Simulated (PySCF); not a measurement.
**Two runs on C2H7FOSi2**

System: C2H7FOSi2.
Method of the first run: GIAO PBE0/6-31G* NMR shielding, non-relativistic, gas phase (PySCF 2.14.0).

The geometry comes from this level: PBE0-D3(BJ)/def2-SVP. Text and figures count atoms from 1; the logs count them from 0 in places.

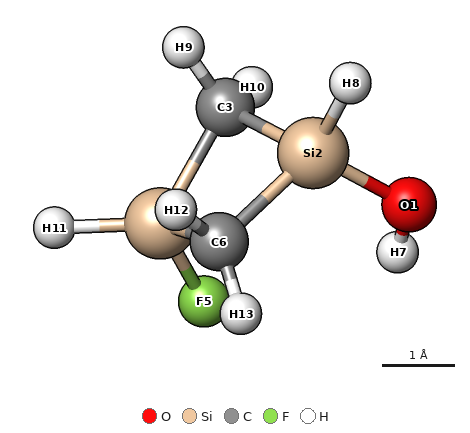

**Figure 1.** The structure as given in the input (ball-and-stick view, seen at a tilt; atoms are numbered from 1 in the order of the input). Bond lengths as drawn: C–H 1.10 to 1.11 Å, C–Si 1.88 to 1.91 Å, F–Si 1.64 Å, H–O 0.96 Å, H–Si 1.49 Å and O–Si 1.66 Å.

## Input file, the first run
```
{"job": {"kind": "nmr", "xc": "PBE0", "basis": "6-31G*", "pop": true}, "charge": 0, "multiplicity": 1}
O     -1.172427    -1.501044    -1.316073
Si    -0.023578    -0.307233    -1.165816
C     -0.645919     1.223558    -0.216011
Si     0.138591     0.450929     1.306679
F     -0.975891    -0.503792     2.032565
C      1.232798    -0.632302     0.229512
H     -1.629493    -1.757177    -0.508286
H      0.512441    -0.095997    -2.537593
H     -0.086370     2.122977    -0.530569
H     -1.719361     1.461507    -0.218782
H      0.734548     1.309767     2.368858
H      2.188198    -0.122641     0.008295
H      1.451985    -1.664892     0.537058
```

The first line tells a small driver script what to run in PySCF; the rest is the geometry in Å.

Command:
```bash
OMP_NUM_THREADS=1 python <driver script> task.json out
```

Hardware: 1 CPU thread, shared host.

## Output (the first run)
```
coarse grid: 11936 points
cycle   1  E = -833.9170354574  dE =  6.121e-01  |g| = 9.218e-01  |ddm| = 3.193e+00
cycle   2  E = -833.7504514892  dE =  1.666e-01  |g| = 1.322e+00  |ddm| = 1.838e+00
cycle   3  E = -834.0808095836  dE = -3.304e-01  |g| = 1.329e-01  |ddm| = 1.181e+00
cycle   4  E = -834.0845531469  dE = -3.744e-03  |g| = 4.165e-02  |ddm| = 1.628e-01
cycle   5  E = -834.0850084413  dE = -4.553e-04  |g| = 4.699e-03  |ddm| = 4.575e-02
cycle   6  E = -834.0850134155  dE = -4.974e-06  |g| = 1.642e-03  |ddm| = 5.930e-03
final grid: 106688 points
cycle   7  E = -834.0307018820  dE = -1.262e-05  |g| = 7.575e-03  |ddm| = 1.643e-02
cycle   8  E = -834.0306876641  dE =  1.422e-05  |g| = 1.105e-02  |ddm| = 1.651e-02
cycle   9  E = -834.0307154641  dE = -2.780e-05  |g| = 8.464e-04  |ddm| = 9.855e-03
cycle  10  E = -834.0307156079  dE = -1.438e-07  |g| = 8.369e-05  |ddm| = 6.908e-04
cycle  11  E = -834.0307156097  dE = -1.798e-09  |g| = 3.175e-05  |ddm| = 1.527e-04
cycle  12  E = -834.0307156099  dE = -2.458e-10  |g| = 8.235e-06  |ddm| = 3.888e-05
converged SCF energy = -834.0307156099

GIAO shielding tensors (ppm)
atom      isotropic    diamagn.    paramagn.     s11        s22        s33       span
  0 O      293.165     390.999     -97.835    276.729    292.652    310.114     33.385
  1 Si     393.883     881.233    -487.351    372.692    379.249    429.707     57.015
  2 C      181.254     256.259     -75.006    171.690    181.374    190.697     19.007
  3 Si     371.532     880.600    -509.068    338.159    361.598    414.839     76.680
  4 F      368.893     469.342    -100.449    361.248    370.782    374.649     13.401
  5 C      181.190     256.268     -75.078    171.645    181.315    190.610     18.965
  6 H       30.865      29.527       1.338     22.804     28.756     41.034     18.230
  7 H       26.074      29.491      -3.417     22.774     23.786     31.661      8.887
  8 H       31.657      30.521       1.137     28.403     28.821     37.748      9.345
  9 H       31.403      30.239       1.164     27.389     27.926     38.893     11.503
 10 H       25.732      29.035      -3.303     22.355     23.411     31.431      9.076
 11 H       31.664      30.522       1.142     28.412     28.838     37.741      9.328
 12 H       31.391      30.218       1.173     27.380     27.903     38.892     11.512
```

For the second run the input was changed thus:
```diff
-"basis": "6-31G*"
+"basis": "def2-TZVP"
```

What does this change do to the results?

The total energy of the second run is 118.5 kcal/mol lower, which measures the change of settings and not a stability. The HOMO goes from −7.84 to −8.02 eV. The LUMO goes from 0.53 to 0.12 eV. Of all shieldings, the largest change is that of Si2, by −69.8 ppm. The SCF takes 13 iterations against 12. The basis functions go from 106 to 240.

## Output (the second run)
```
coarse grid: 11936 points
cycle   1  E = -834.0552770316  dE =  5.771e-01  |g| = 9.585e-01  |ddm| = 2.758e+00
cycle   2  E = -833.8542723444  dE =  2.010e-01  |g| = 1.441e+00  |ddm| = 1.706e+00
cycle   3  E = -834.2191773489  dE = -3.649e-01  |g| = 1.423e-01  |ddm| = 1.209e+00
cycle   4  E = -834.2229508854  dE = -3.774e-03  |g| = 5.150e-02  |ddm| = 1.265e-01
cycle   5  E = -834.2235886385  dE = -6.378e-04  |g| = 7.221e-03  |ddm| = 4.031e-02
cycle   6  E = -834.2235988211  dE = -1.018e-05  |g| = 2.010e-03  |ddm| = 7.208e-03
cycle   7  E = -834.2235995940  dE = -7.729e-07  |g| = 8.372e-04  |ddm| = 1.807e-03
final grid: 106688 points
cycle   8  E = -834.2195806806  dE = -4.599e-05  |g| = 7.177e-03  |ddm| = 3.309e-02
cycle   9  E = -834.2195699780  dE =  1.070e-05  |g| = 9.901e-03  |ddm| = 1.138e-02
cycle  10  E = -834.2195920006  dE = -2.202e-05  |g| = 1.057e-03  |ddm| = 6.777e-03
cycle  11  E = -834.2195921808  dE = -1.802e-07  |g| = 2.414e-04  |ddm| = 7.188e-04
cycle  12  E = -834.2195921924  dE = -1.156e-08  |g| = 5.362e-05  |ddm| = 2.232e-04
cycle  13  E = -834.2195921931  dE = -6.812e-10  |g| = 1.243e-05  |ddm| = 5.804e-05
converged SCF energy = -834.2195921931

GIAO shielding tensors (ppm)
atom      isotropic    diamagn.    paramagn.     s11        s22        s33       span
  0 O      283.491     385.269    -101.778    279.416    282.604    288.455      9.039
  1 Si     324.093     875.610    -551.517    291.976    311.360    368.942     76.965
  2 C      172.596     249.658     -77.062    161.113    173.095    183.581     22.468
  3 Si     302.907     876.403    -573.496    263.068    295.442    350.211     87.143
  4 F      355.358     469.267    -113.909    347.118    352.573    366.383     19.264
  5 C      172.523     249.687     -77.165    161.073    173.037    183.458     22.385
  6 H       30.491      31.262      -0.771     22.885     27.874     40.713     17.828
  7 H       25.513      28.930      -3.417     22.367     23.615     30.558      8.191
  8 H       30.981      29.945       1.036     28.061     28.395     36.486      8.425
  9 H       30.761      29.960       0.800     27.247     27.667     37.368     10.121
 10 H       25.130      28.666      -3.536     22.029     23.098     30.262      8.233
 11 H       30.987      29.946       1.041     28.070     28.409     36.483      8.414
 12 H       30.750      29.944       0.807     27.240     27.643     37.369     10.129
```

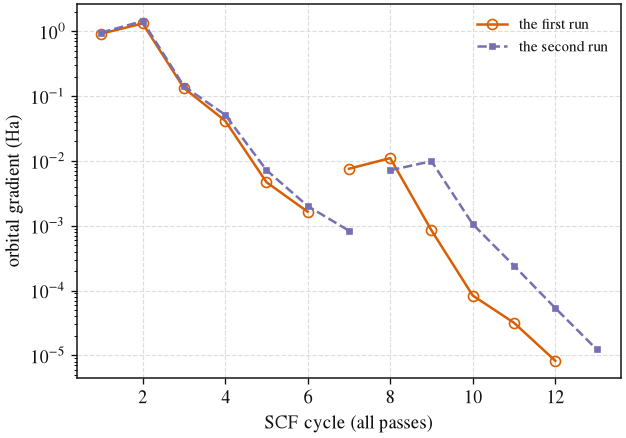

**Figure 2.** Convergence of the two runs: orbital gradient against the SCF cycle. A break in a curve parts two SCF passes (coarse and final grid). The first run takes 12 cycles in all, and the second run takes 13.

## The two runs side by side

| quantity | the first run | the second run |
| --- | --- | --- |
| outcome | converged | converged |
| total energy (hartree) | −834.030716 | −834.219592 |
| HOMO (eV) | −7.84 | −8.02 |
| LUMO (eV) | 0.53 | 0.12 |
| dipole moment (D) | 1.63 | 1.60 |
| shielding of O1 (ppm) | 293.2 | 283.5 |
| shielding of Si2 (ppm) | 393.9 | 324.1 |
| shielding of C3 (ppm) | 181.3 | 172.6 |
| shielding of Si4 (ppm) | 371.5 | 302.9 |
| shielding of F5 (ppm) | 368.9 | 355.4 |
| shielding of C6 (ppm) | 181.2 | 172.5 |
| shielding of H9 (ppm) | 31.7 | 31.0 |
| SCF iterations | 12 | 13 |
| basis functions | 106 | 240 |
| wall time (shared host) | 9.9 s | 30 s |

Hardware used for the timed runs behind this: one thread of Arm Neoverse V1. The machines were shared with other jobs.
